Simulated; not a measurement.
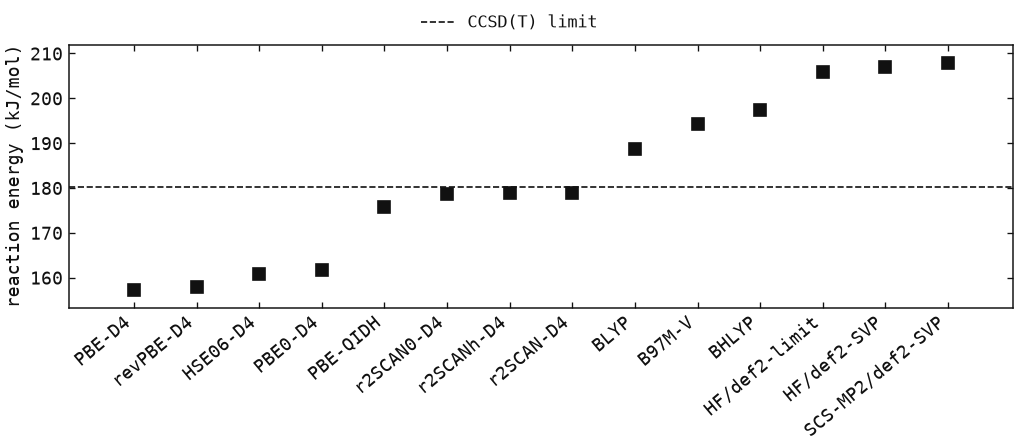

Electronic reaction energy of CH₅AlBF (C[BH][AlH][F]) + AlH₃ ([AlH3]) → CH₇Al₂B (C[BH][AlH][AlH2]) + HF (F) (SMILES in brackets) at several levels (functionals in def2-TZVPP unless a basis is named), isolated molecules at PBE0-D4 triple-zeta geometries, minima by their frequencies, no zero-point or thermal terms. The line is frozen-core CCSD(T) at the basis limit (MP2 extrapolated from triple and quadruple zeta, plus CCSD(T) less MP2 in a smaller set). PBE-QIDH holds a correlation term that converges slowly with the basis, so part of the distance to the limit is basis error. No dispersion term is added to PBE-QIDH, BLYP and BHLYP. The distance of HF/def2-SVP and SCS-MP2/def2-SVP to the limit includes basis error.

### What do zero-point energy and temperature add?

Zero-point change 4.0 kJ/mol; at 298.15 K and 1 bar the CCSD(T) limit plus thermal terms gives an enthalpy of reaction of 187.7 and a free energy of 184.5 kJ/mol (harmonic PBE0-D4 modes, ideal gas).

### What range do the values span, the line included?

From 157.3 kJ/mol (PBE-D4) to 207.9 kJ/mol (SCS-MP2/def2-SVP).

Caveats: one conformer of each flexible molecule.
